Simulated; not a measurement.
# One shape, several levels: BNH6 (SMILES [BH3-][NH3+])

We compute a comparison of 6 runs (B3LYP/STO-3G, PBE/STO-3G, PBE0/STO-3G, SVWN5/STO-3G, UPBE/STO-3G, wB97M-V/STO-3G) of BNH6. 

Program for the calculation: unnamed code.

48 further runs of the same task are left out: 2 that didn't finish, 46 set aside as unsound or not needed.

### 1 The system as given

The species is BNH6 (8 atoms), meant as a singlet with charge 0. SMILES: `[BH3-][NH3+]`. The H5–B1 distance was set to 1.515 Å, away from the relaxed value.

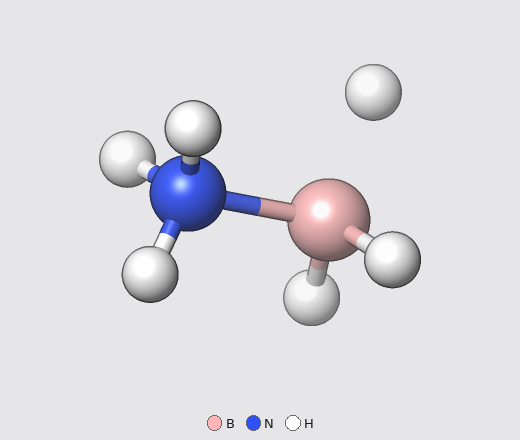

The structure, seen from a chosen angle (boron pink, nitrogen blue, hydrogen white).

### 2 The energy at B3LYP/STO-3G (run 1)

The input, input.yaml:

```yaml
basis:
  gaussian:
    orbitals: STO-3G
crystal:
  periodic: [false, false, false]
  atoms:
    - {symbol: B, position_ang: [-0.390225, 0.031850, -0.709650]}
    - {symbol: "N", position_ang: [0.007575, -0.474050, 0.797450]}
    - {symbol: H, position_ang: [-0.277125, -0.947350, -1.415250]}
    - {symbol: H, position_ang: [-1.531525, 0.430750, -0.621450]}
    - {symbol: H, position_ang: [0.604400, 1.126600, -1.038400]}
    - {symbol: H, position_ang: [-0.058125, 0.288050, 1.464450]}
    - {symbol: H, position_ang: [0.957675, -0.830250, 0.821050]}
    - {symbol: H, position_ang: [-0.612925, -1.215450, 1.106250]}
hamiltonian:
  xc: {name: B3LYP}
accuracy: high
```

Launch:

```bash
$ dft run input.yaml --threads 1 --pin off --max-ram 2610MiB --events-out events.jsonl --progress --plain --runs-dir runs
```

Output:

```text
Warning: RAYON_NUM_THREADS=1 ignored (pool sized by the plan → 1); use --threads N
Functional definition: B3LYP
  name "B3LYP"
  parameter a0 = 0.2
  parameter ax = 0.72
  parameter ac = 0.81
  exchange = (1 - a0 - ax)*slater_x + ax*b88_x + a0*exact_x
  correlation = (1 - ac)*vwn_rpa_c + ac*lyp_c
276 factors; integrals over basis functions are off by at most 1.3e-8 eV
mean field evaluation 1: about -2234.4680 eV, gradient 1.0e1 eV
mean field evaluation 2: about -2234.8647 eV, gradient 5.7e0 eV
mean field evaluation 4: about -2234.9548 eV, gradient 6.6e-2 eV
mean field evaluation 8: about -2234.8971 eV, gradient 1.4e-2 eV
mean field evaluation 16: about -2234.8971 eV, gradient 1.1e-8 eV
mean field -2234.89714379 eV, -82.1309551665 hartree, gradient 1.1e-8 eV, S^2 0.000000; 0 other end points of the search recorded, 0 dependent functions left out
reference -2234.89717255 eV, -82.1309562236 hartree; 9, 9 occupied and 7, 7 virtual orbitals, 276 factors
Total energy: -2234.89717255 eV, -82.1309562236 hartree
```

Wall time 1.2 s (1 thread of Arm Neoverse V1, shared host); peak memory 0.095 GiB.

### 3 A single-point energy at PBE/STO-3G (run 2)

The input, molecule.yaml:

```yaml
crystal:
  periodic: [false, false, false]
  atoms:
    - {symbol: B, position_ang: [-0.390225, 0.031850, -0.709650]}
    - {symbol: N, position_ang: [0.007575, -0.474050, 0.797450]}
    - {symbol: H, position_ang: [-0.277125, -0.947350, -1.415250]}
    - {symbol: H, position_ang: [-1.531525, 0.430750, -0.621450]}
    - {symbol: H, position_ang: [0.604400, 1.126600, -1.038400]}
    - {symbol: H, position_ang: [-0.058125, 0.288050, 1.464450]}
    - {symbol: H, position_ang: [0.957675, -0.830250, 0.821050]}
    - {symbol: H, position_ang: [-0.612925, -1.215450, 1.106250]}
basis:
  gaussian: {orbitals: STO-3G}
hamiltonian: {xc: pbe}
accuracy: high
```

Launch:

```bash
$ dft run molecule.yaml --threads 1 --pin off --max-ram 2610MiB --events-out events.jsonl --progress --plain --runs-dir runs
```

Output:

```text
Warning: RAYON_NUM_THREADS=1 ignored (pool sized by the plan → 1); use --threads N
Functional definition: PBE
  name "PBE"
  parameter kappa = 0.804
  parameter beta = 0.06672455060314922
  exchange = pbe_x(kappa = kappa, mu = beta*pi^2/3)
  correlation = pbe_c(beta = beta)
276 factors; integrals over basis functions are off by at most 1.3e-8 eV
mean field evaluation 1: about -2230.8612 eV, gradient 9.7e0 eV
mean field evaluation 2: about -2231.1713 eV, gradient 6.8e0 eV
mean field evaluation 4: about -2231.3122 eV, gradient 7.3e-2 eV
mean field evaluation 8: about -2231.2223 eV, gradient 3.9e-2 eV
mean field evaluation 16: about -2231.2223 eV, gradient 9.7e-9 eV
mean field -2231.22232141 eV, -81.9959079349 hartree, gradient 1.9e-8 eV, S^2 0.000000; 0 other end points of the search recorded, 0 dependent functions left out
reference -2231.22232347 eV, -81.9959080106 hartree; 9, 9 occupied and 7, 7 virtual orbitals, 276 factors
Total energy: -2231.22232347 eV, -81.9959080106 hartree
```

It took 1.1 s on 1 thread of Arm Neoverse V1, shared host; peak memory 0.094 GiB.

Runs 3 to 5 aren't shown in full; the table further down has their settings and results.

### 4 The energy at wB97M-V/STO-3G (run 6)

The input, input.yaml:

```yaml
crystal:
  periodic: [false, false, false]
  atoms:
    - {symbol: B, position_ang: [-0.390225, 0.031850, -0.709650]}
    - {symbol: N, position_ang: [0.007575, -0.474050, 0.797450]}
    - {symbol: H, position_ang: [-0.277125, -0.947350, -1.415250]}
    - {symbol: H, position_ang: [-1.531525, 0.430750, -0.621450]}
    - {symbol: H, position_ang: [0.604400, 1.126600, -1.038400]}
    - {symbol: H, position_ang: [-0.058125, 0.288050, 1.464450]}
    - {symbol: H, position_ang: [0.957675, -0.830250, 0.821050]}
    - {symbol: H, position_ang: [-0.612925, -1.215450, 1.106250]}
basis:
  gaussian:
    orbitals: STO-3G
hamiltonian:
  xc: {name: wB97M-V}
accuracy: high
```

Launch:

```bash
$ dft run input.yaml --threads 1 --pin off --max-ram 2610MiB --events-out events.jsonl --progress --plain --runs-dir runs
```

Output, shortened:

```text
Warning: RAYON_NUM_THREADS=1 ignored (pool sized by the plan → 1); use --threads N
Functional definition: wB97M-V
  name "wB97M-V"
[...]
  gx(w, u) = 1 - cx + cx01*u + cx10*w
  gss(w, u) = css00 + css04*u^4 + css10*w + css20*w^2 + css43*w^4*u^3
  gos(w, u) = cos00 + cos10*w + (cos20 + cos21*u)*w^2 + (cos60 + cos61*u)*w^6
[...]
      + integral(e_c_pw_mod_opposite_spin*gos(b97_w_opposite, b97_u_opposite)) + vv10(b, c)
276 factors; integrals over basis functions are off by at most 1.3e-8 eV
157 factors; integrals over basis functions are off by at most 1.2e-9 eV
[...]
mean field -2233.74439869 eV, -82.0885925654 hartree, gradient 7.9e-8 eV, S^2 0.000000; 0 other end points of the search recorded, 0 dependent functions left out
reference -2233.74440135 eV, -82.0885926632 hartree; 9, 9 occupied and 7, 7 virtual orbitals, 276 factors
Total energy: -2233.74440135 eV, -82.0885926632 hartree
```

Run time: 18 s. Hardware: 1 thread of Arm Neoverse V1, shared host; peak memory 0.28 GiB.

### 5 All runs side by side

| run | level | energy (Eh) | wall time |
| --- | --- | --- | --- |
| 1 | B3LYP/STO-3G | -82.130956 | 1.2 s |
| 2 | PBE/STO-3G | -81.995908 | 1.1 s |
| 3 | PBE0/STO-3G | -82.022749 | 1.1 s |
| 4 | SVWN5/STO-3G | -81.314632 | 0.76 s |
| 5 | UPBE/STO-3G | -81.995908 | 2.1 s |
| 6 | wB97M-V/STO-3G | -82.088593 | 18 s |

### 6 Outcome

| quantity | value |
| --- | --- |
| run 6: total energy | -82.08859 Eh |

Totals of different functionals can't be ranked against each other. In runs 1, 2, 3, 4, 5, 6 the basis is minimal, so the values are rough. All runs together took 25 s, the longest 18 s.
